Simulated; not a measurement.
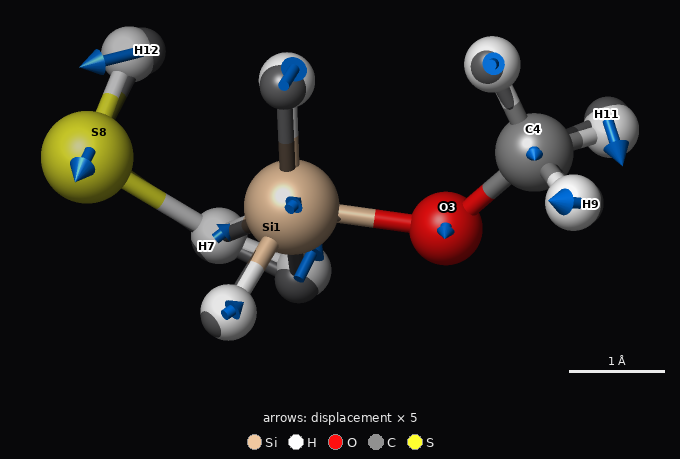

A saddle-point search of CH8OSSi. The starting structure is drawn faded, the final one solid; blue arrows show the displacements, magnified 5 times. The two geometries are superimposed by the best rigid fit.

Style: ball-and-stick. Shown at a tilt.

The reaction that was planned forms Si1–S8, H2–H7 and breaks Si1–H2, H7–S8 (atoms numbered from 1 in input order).

These are results of an electronic-structure code, RKS PBE0-D4/def2-TZVP, not measurements.

Input
```yaml
crystal:
  periodic: [false, false, false]
  atoms:
    - {symbol: Si, position_ang: [0.306946, 0.686191, 0.126189]}
    - {symbol: H, position_ang: [1.379195, 0.383967, -1.156207]}
    - {symbol: O, position_ang: [-0.738976, -0.157039, -0.878999]}
    - {symbol: C, position_ang: [-1.854413, -0.890421, -0.461147]}
    - {symbol: H, position_ang: [0.258607, 2.157192, -0.056106]}
    - {symbol: H, position_ang: [-0.188160, 0.187689, 1.450199]}
    - {symbol: H, position_ang: [2.051286, 0.531915, -0.441272]}
    - {symbol: S, position_ang: [2.592125, 0.862248, 1.125121]}
    - {symbol: H, position_ang: [-2.787195, -0.377779, -0.752711]}
    - {symbol: H, position_ang: [-1.876716, -1.032437, 0.636634]}
    - {symbol: H, position_ang: [-1.848077, -1.884638, -0.937447]}
    - {symbol: H, position_ang: [2.705475, -0.466888, 1.345746]}
basis:
  gaussian: {orbitals: def2-TZVP}
hamiltonian: {xc: pbe0, dispersion: d4}
saddle:
  f_tol: 0.01
  max_steps: 50
  order_check: false
  mode_guess:
    - [0.1004, 0.0339, 0.3664]
    - [0.1862, -0.0104, -0.1830]
    - [0.2192, 0.0211, 0.1134]
    - [0.1055, 0.0284, 0.0102]
    - [0.0208, -0.0302, -0.0378]
    - [-0.1716, 0.0102, 0.1643]
    - [-0.3800, -0.1131, -0.6127]
    - [-0.2493, -0.0036, 0.2009]
    - [0.1079, 0.0442, -0.0187]
    - [0.0169, 0.0040, -0.0011]
    - [0.0538, 0.0298, -0.0065]
    - [-0.0098, -0.0142, 0.0046]
```

**Atoms of which element are displaced furthest, and by how much?**

Hydrogen: up to 0.15 Å, against 0.10 Å for sulfur.

**What happened in the run?**

The search converged after 20 steps with a largest force component of 0.0037 eV/Å and a curvature of −7.53 eV/Å² along the mode that it followed. H12 moves most after the best rigid fit: 0.15 Å. By element the largest moves are H 0.15 Å, S 0.10 Å, Si 0.04 Å, O 0.04 Å, C 0.03 Å. Among the contacts that change: Si1–H7 1.841 → 1.804 Å, H7–S8 1.690 → 1.715 Å, H2–H7 0.992 → 0.968 Å, Si1–O3 1.678 → 1.656 Å. Bond angles that change, for instance: H2–Si1–H6 144.7° → 138.7°, H5–Si1–H6 115.3° → 118.5°, O3–Si1–H5 113.9° → 110.8°.

Run time: the run behind this (12 atoms in its input) took 2.1 min of wall time on 4 threads (processor not recorded). The program was a development build.
